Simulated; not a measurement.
## Run report: C2H5F (charge +1), geometry relaxation

System: C2H5F, charge +1, multiplicity 2.
Method: PBE/def2-SVP, UKS.

The starting geometry was optimised with PBE/def2-SVP.

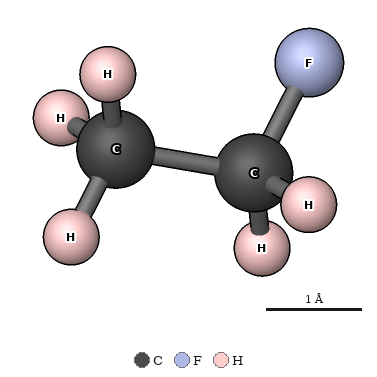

Figure 1. The structure as given in the input (ball-and-stick view, seen at a tilt).

### Input
```yaml
crystal:
  periodic: [false, false, false]
  atoms:
    - {symbol: C, position_ang: [-0.433929, 0.568155, -0.265587]}
    - {symbol: C, position_ang: [0.392467, -0.599911, 0.235104]}
    - {symbol: F, position_ang: [1.679969, -0.184107, 0.551223]}
    - {symbol: H, position_ang: [-1.461952, 0.237177, -0.518211]}
    - {symbol: H, position_ang: [0.020620, 1.011193, -1.174290]}
    - {symbol: H, position_ang: [-0.504795, 1.360048, 0.506761]}
    - {symbol: H, position_ang: [0.463101, -1.399662, -0.537641]}
    - {symbol: H, position_ang: [-0.063382, -1.050092, 1.146841]}
basis:
  gaussian: {orbitals: def2-SVP}
relax: {}
magnetization: {spin_polarized: true, initial_magnetization: 1}
hamiltonian: {xc: pbe}
total_charge: 1
```

Machine: 1 thread of Arm Neoverse V1, 24 GiB of memory available, shared host.

Launched with:
```bash
dft run in.yaml --threads 1 --pin off --max-ram 3480MiB --events-out events.jsonl --progress --plain --runs-dir runs
```

### What the program printed
```
The last accepted step is kept in runs//last_step.txt (removed where the run ends without a failure and the disk answers)
Functional definition: PBE
  name "PBE"
  parameter kappa = 0.804
  parameter beta = 0.06672455060314922
  exchange = pbe_x(kappa = kappa, mu = beta*pi^2/3)
  correlation = pbe_c(beta = beta)
754 factors; their error is unknown
mean field evaluation 1: about -4841.5944 eV, gradient 4.8e1 eV
mean field evaluation 2: about -4826.8299 eV, gradient 7.7e1 eV
mean field evaluation 4: about -4850.7476 eV, gradient 1.4e1 eV
mean field evaluation 8: about -4851.6627 eV, gradient 1.4e-1 eV
mean field evaluation 16: about -4851.6250 eV, gradient 3.3e-4 eV
mean field evaluation 32: about -4851.1751 eV, gradient 3.0e-6 eV
mean field evaluation 64: about -4851.5971 eV, gradient 2.3e0 eV
mean field -4851.62503183 eV, -178.2939313703 hartree, gradient 1.5e-5 eV, S^2 0.751384; 6 other end points of the search recorded, 0 dependent functions left out
the calculation of the forces begins
reference -4851.62505494 eV, -178.2939322196 hartree; 13, 12 occupied and 54, 55 virtual orbitals, 754 factors
relax step   1: F+E_penalty+E_count = -4851.62503183 eV  Δ(F+E_penalty+E_count) = +0.000e0 eV  max|allowed force component| = 4.497e0 eV/Å  Δτ_max = 0.0000 Å  (200 SCF iters, accepted)
these checks for a lower state are left out or cut short: starts, cluster_reference, orbital_swaps, neighbouring_geometries, increment
754 factors; their error is unknown
mean field -4851.93330575 eV, -178.3052602279 hartree, gradient 9.6e-6 eV, S^2 0.751499; 0 other end points of the search recorded, 0 dependent functions left out
the calculation of the forces begins
reference -4851.93332936 eV, -178.3052610956 hartree; 13, 12 occupied and 54, 55 virtual orbitals, 754 factors
relax step   2: F+E_penalty+E_count = -4851.93330575 eV  Δ(F+E_penalty+E_count) = -3.083e-1 eV  max|allowed force component| = 1.929e0 eV/Å  Δτ_max = 0.0617 Å  (33 SCF iters, accepted)
these checks for a lower state are left out or cut short: starts, cluster_reference, orbital_swaps, neighbouring_geometries, increment
754 factors; their error is unknown
mean field -4852.03467787 eV, -178.3089855847 hartree, gradient 1.8e-5 eV, S^2 0.751643; 0 other end points of the search recorded, 0 dependent functions left out
the calculation of the forces begins
reference -4852.03470294 eV, -178.3089865058 hartree; 13, 12 occupied and 54, 55 virtual orbitals, 754 factors
relax step   3: F+E_penalty+E_count = -4852.03467787 eV  Δ(F+E_penalty+E_count) = -1.014e-1 eV  max|allowed force component| = 5.717e-1 eV/Å  Δτ_max = 0.0921 Å  (34 SCF iters, accepted)
these checks for a lower state are left out or cut short: starts, cluster_reference, orbital_swaps, neighbouring_geometries, increment
754 factors; their error is unknown
mean field evaluation 96: about -4852.0477 eV, gradient 1.8e-5 eV
mean field -4852.04772210 eV, -178.3094649512 hartree, gradient 1.8e-5 eV, S^2 0.751602; 0 other end points of the search recorded, 0 dependent functions left out
the calculation of the forces begins
reference -4852.04774710 eV, -178.3094658697 hartree; 13, 12 occupied and 54, 55 virtual orbitals, 754 factors
relax step   4: F+E_penalty+E_count = -4852.04772210 eV  Δ(F+E_penalty+E_count) = -1.304e-2 eV  max|allowed force component| = 1.804e-1 eV/Å  Δτ_max = 0.0169 Å  (34 SCF iters, accepted)
these checks for a lower state are left out or cut short: starts, cluster_reference, orbital_swaps, neighbouring_geometries, increment
754 factors; their error is unknown
mean field -4852.04923323 eV, -178.3095204839 hartree, gradient 1.7e-5 eV, S^2 0.751599; 0 other end points of the search recorded, 0 dependent functions left out
the calculation of the forces begins
reference -4852.04925828 eV, -178.3095214045 hartree; 13, 12 occupied and 54, 55 virtual orbitals, 754 factors
relax step   5: F+E_penalty+E_count = -4852.04923323 eV  Δ(F+E_penalty+E_count) = -1.511e-3 eV  max|allowed force component| = 7.588e-3 eV/Å  Δτ_max = 0.0083 Å  (33 SCF iters, accepted)
754 factors; their error is unknown
mean field evaluation 128: about -4849.1475 eV, gradient 1.5e1 eV
```

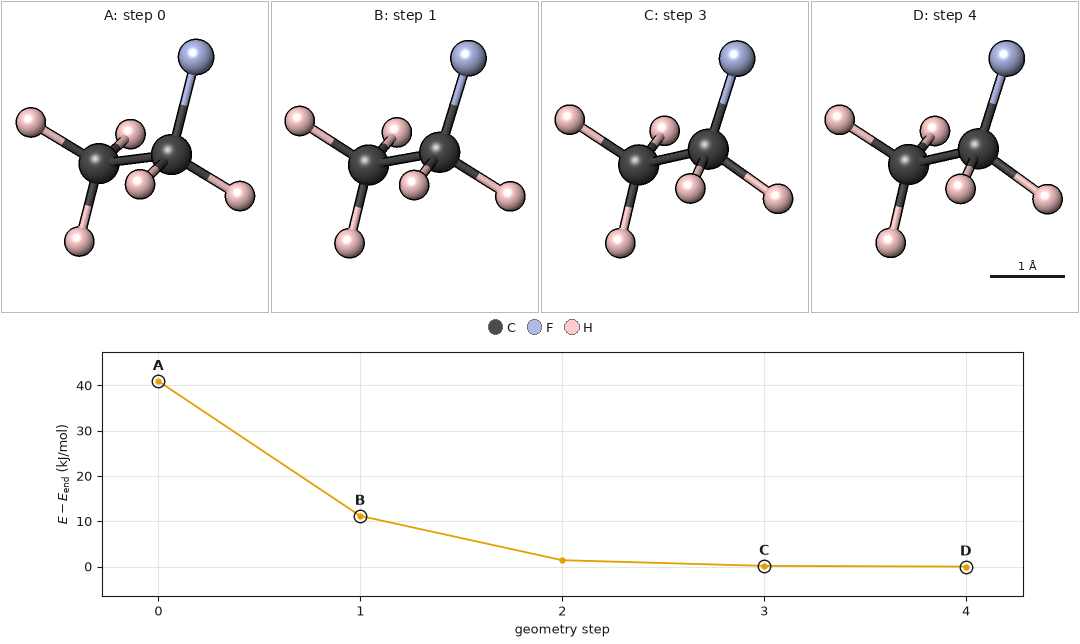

Figure 2. Frames of the relaxation (ball-and-stick view, seen at a tilt) above the curves, on which the letters mark them (the first geometry is step 0 here and step 1 in the log).

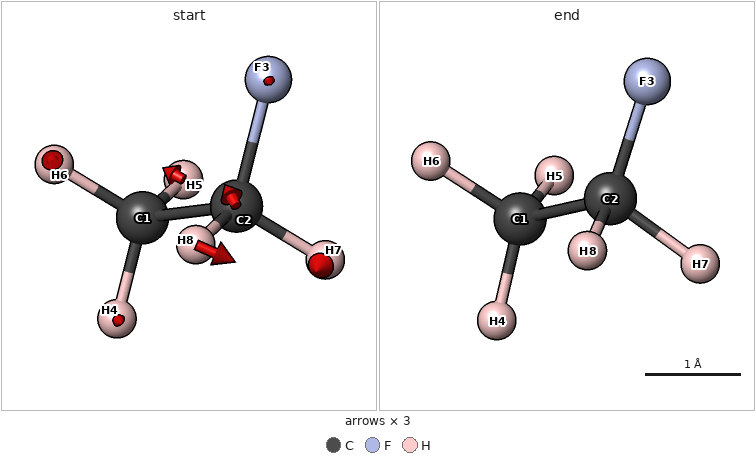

Figure 3. Before (left) and after (right) the relaxation, at one scale (ball-and-stick view, seen at a tilt). The red arrows give the displacements, magnified 3 times. After 4 geometry steps the energy has fallen by 40.9 kJ/mol. The largest force component goes from 4.5 to 0.0076 eV/Å. The largest moves after the best rigid fit, 0.16 Å, are those of H7 and H8. Largest moves by element: H 0.16 Å, C 0.11 Å, F 0.03 Å. Among the contacts that change: C2–F3 1.389 → 1.324 Å, C1–C2 1.516 → 1.458 Å, C2–H7 1.114 → 1.168 Å, C1–H5 1.108 → 1.130 Å. Among the angles that change: H7–C2–H8 107.7° → 84.3°, H5–C1–H6 108.2° → 98.8°, C1–C2–F3 110.5° → 119.2°. (Atoms are counted from 1 in the order of the input.)

```
mean field -4852.04923323 eV, -178.3095204839 hartree, gradient 1.8e-5 eV, S^2 0.751599; 4 other end points of the search recorded, 0 dependent functions left out
the calculation of the forces begins
reference -4852.04925828 eV, -178.3095214045 hartree; 13, 12 occupied and 54, 55 virtual orbitals, 754 factors
Total energy: -4852.04925828 eV, -178.3095214045 hartree
Atom 0 at    -0.447320     0.565417    -0.269204 Å, force    -0.006632     0.001875    -0.002462 eV/Å
Atom 1 at     0.422492    -0.496648     0.223059 Å, force     0.000427     0.005809    -0.001072 eV/Å
Atom 2 at     1.671797    -0.208353     0.553701 Å, force    -0.001890     0.003561    -0.001330 eV/Å
Atom 3 at    -1.463141     0.200977    -0.511070 Å, force     0.002777     0.005304    -0.000233 eV/Å
Atom 4 at     0.005060     1.101487    -1.155533 Å, force     0.003822    -0.004726    -0.005011 eV/Å
Atom 5 at    -0.497143     1.434931     0.451254 Å, force    -0.000116    -0.002111     0.007588 eV/Å
Atom 6 at     0.429543    -1.479797    -0.407860 Å, force     0.001842    -0.005543    -0.002054 eV/Å
Atom 7 at    -0.029189    -1.175212     1.059853 Å, force    -0.000229    -0.004168     0.004573 eV/Å
Dipole moment:    -0.550673    -0.214181    -0.127666 e Å
```

### Trajectory as extended XYZ (Å, eV, eV/Å), 5 frames, from step=1 to step=5
```
8
Properties=species:S:1:pos:R:3:forces:R:3 step=1 energy=-4851.62503
C    -0.4339    0.5682   -0.2656   -0.2671  -2.6687   0.4703
C     0.3925   -0.5999    0.2351    0.7877   4.4974  -0.6871
F     1.6800   -0.1841    0.5512   -1.0873  -1.0552  -0.1209
H    -1.4620    0.2372   -0.5182    0.0092  -0.0503   0.0133
H     0.0206    1.0112   -1.1743    0.3875   0.7559  -0.3393
H    -0.5048    1.3600    0.5068    0.2212   0.8664   0.1929
H     0.4631   -1.3997   -0.5376    0.1136  -1.2652  -0.2100
H    -0.0634   -1.0501    1.1468   -0.1648  -1.0803   0.6808
8
Properties=species:S:1:pos:R:3:forces:R:3 step=2 energy=-4851.93331
C    -0.4539    0.5644   -0.2711    0.2442  -1.0913   0.3028
C     0.3990   -0.5497    0.2267    0.7773   1.9292  -0.1574
F     1.6905   -0.2356    0.5652   -1.0724  -0.2932  -0.2743
H    -1.4779    0.2170   -0.5190    0.0761  -0.0247   0.0289
H     0.0065    1.0707   -1.1664    0.0875   0.2583  -0.0243
H    -0.5054    1.4106    0.4714    0.0886   0.2576  -0.0277
H     0.4700   -1.4356   -0.4924   -0.1030  -0.5163   0.0837
H    -0.0369   -1.0990    1.1296   -0.0982  -0.5195   0.0684
8
Properties=species:S:1:pos:R:3:forces:R:3 step=3 energy=-4852.03468
C    -0.4498    0.5568   -0.2682   -0.2406   0.5151  -0.1821
C     0.4035   -0.5015    0.2181    0.5717  -0.4542   0.2729
F     1.6585   -0.2151    0.5509    0.0450   0.0887  -0.0043
H    -1.4651    0.1909   -0.5096   -0.0253   0.0972  -0.0281
H     0.0078    1.1204   -1.1443   -0.0687  -0.1929   0.0498
H    -0.4865    1.4486    0.4374   -0.0516  -0.2042  -0.0049
H     0.4455   -1.4839   -0.4179   -0.1462   0.0956   0.0470
H    -0.0219   -1.1736    1.0776   -0.0845   0.0547  -0.1503
8
Properties=species:S:1:pos:R:3:forces:R:3 step=4 energy=-4852.04772
C    -0.4507    0.5616   -0.2695    0.0350   0.1644  -0.0232
C     0.4181   -0.4995    0.2223    0.1804  -0.0689   0.0707
F     1.6724   -0.2142    0.5551   -0.1195   0.0409  -0.0458
H    -1.4683    0.2040   -0.5133    0.0046  -0.0141   0.0044
H     0.0043    1.1063   -1.1529   -0.0200  -0.0605   0.0302
H    -0.4958    1.4384    0.4471   -0.0069  -0.0692  -0.0117
H     0.4370   -1.4803   -0.4114   -0.0433   0.0080   0.0083
H    -0.0250   -1.1735    1.0668   -0.0304  -0.0006  -0.0328
8
Properties=species:S:1:pos:R:3:forces:R:3 step=5 energy=-4852.04923
C    -0.4473    0.5654   -0.2692   -0.0066   0.0019  -0.0025
C     0.4225   -0.4966    0.2231    0.0004   0.0058  -0.0011
F     1.6718   -0.2084    0.5537   -0.0019   0.0036  -0.0013
H    -1.4631    0.2010   -0.5111    0.0028   0.0053  -0.0002
H     0.0051    1.1015   -1.1555    0.0038  -0.0047  -0.0050
H    -0.4971    1.4349    0.4513   -0.0001  -0.0021   0.0076
H     0.4295   -1.4798   -0.4079    0.0018  -0.0055  -0.0021
H    -0.0292   -1.1752    1.0599   -0.0002  -0.0042   0.0046
```

### Key numbers

```tsv
quantity	value
outcome	converged
total energy	−178.309521 hartree
basis functions	67
largest force	0.008 eV/Å
⟨S²⟩	0.752
SCF solution under orbital rotations	stable
wall time	20 s
peak memory	0.14 GiB
```
